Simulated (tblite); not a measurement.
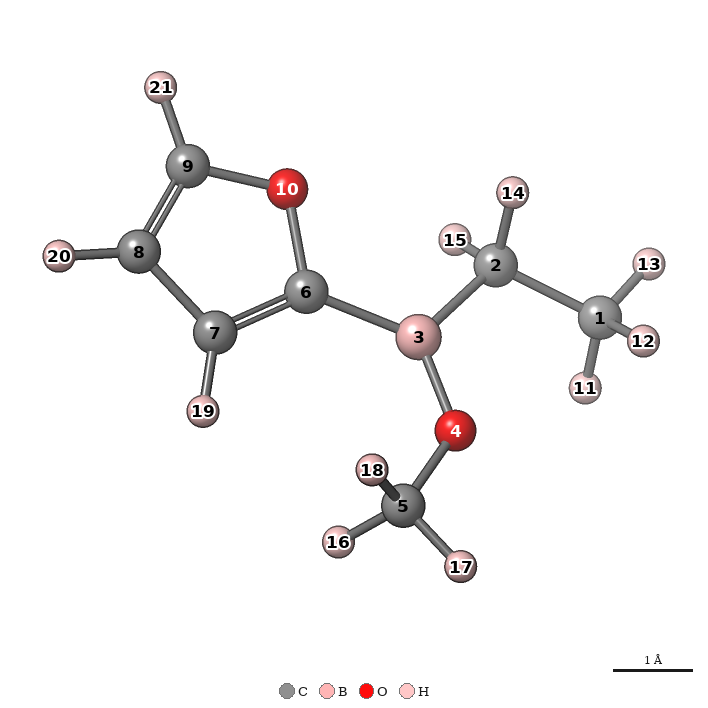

Orthographic view. Distant atoms are faded towards the background colour. The computed structure is the end point of a GFN2-xTB optimisation. A GFN2-xTB frequency run at this geometry shows a minimum.

Write the connection table.

C1: C2, H11, H12, H13
C2: C1, B3, H14, H15
B3: C2, O4, C6
O4: B3, C5
C5: O4, H16, H17, H18
C6: B3, C7, O10
C7: C6, C8, H19
C8: C7, C9, H20
C9: C8, O10, H21
O10: C6, C9
(terminal hydrogens appear only as neighbours)

Timing: the GFN2-xTB harmonic vibrations run behind this (21 atoms in its input) needed 1.5 s on one thread of Arm Neoverse N1, with a peak memory of 0.18 GiB. The host was shared with other jobs, which can slow a run.
